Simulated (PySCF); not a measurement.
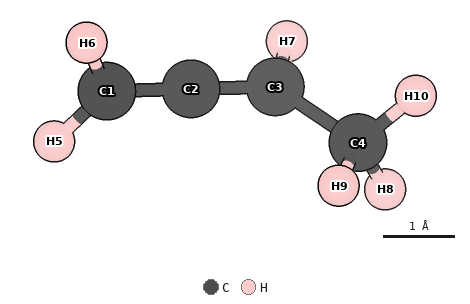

The structure as given in the input (ball-and-stick view, seen at a tilt; atoms are numbered from 1 in the order of the input).

## Run report: C4H6, single-point calculation

- system: C4H6, multiplicity 3
- method: HF/3-21G, UHF (PySCF 2.14.0)

The geometry is that of the parent species in another charge or spin state. The geometry comes from this level: PBE0-D4/def2-TZVP.

The input (calc.py)
```python
from pyscf import gto, scf

mol = gto.M(
    atom='''
C       -1.028170       1.640200      -0.807680
C       -0.215030       0.655980      -0.558970
C        0.595630      -0.329840      -0.305630
C        0.514080      -1.216670       0.898340
H       -1.938560       1.489100      -1.379480
H       -0.821990       2.645600      -0.453790
H        1.393720      -0.527930      -1.019220
H        0.380720      -2.261210       0.601840
H       -0.317990      -0.932190       1.542300
H        1.437620      -1.163020       1.482300
''',
    spin=2,
    verbose=3,
    max_memory=1860,
    basis='3-21g',
)

myscf = scf.UHF(mol)
myscf.conv_tol = 1e-10
myscf.kernel()
if not myscf.converged:
    myscf = myscf.newton().run(myscf.mo_coeff, myscf.mo_occ)

energy = myscf.e_tot
print('E(%s) = %.9f' % ('HF', energy))
```

Launch command:
```bash
OMP_NUM_THREADS=1 python calc.py
```

What the program printed
```
WARN: HOMO 0.0753334698020156 >= LUMO -0.233819637051778

converged SCF energy = -153.845884654593  <S^2> = 2.011274  2S+1 = 3.0075066
E(HF) = -153.845884655
```

Key numbers

| quantity | value |
| --- | --- |
| outcome | converged |
| total energy | −153.845885 hartree |
| basis functions | 48 |
| ⟨S²⟩ | 2.011 |
| dipole moment | 2.35 D |
| hardware | 1 thread of Arm Neoverse V1, 24 GiB of memory available, shared host |
| wall time | 0.99 s |
| peak memory | 0.1 GiB |
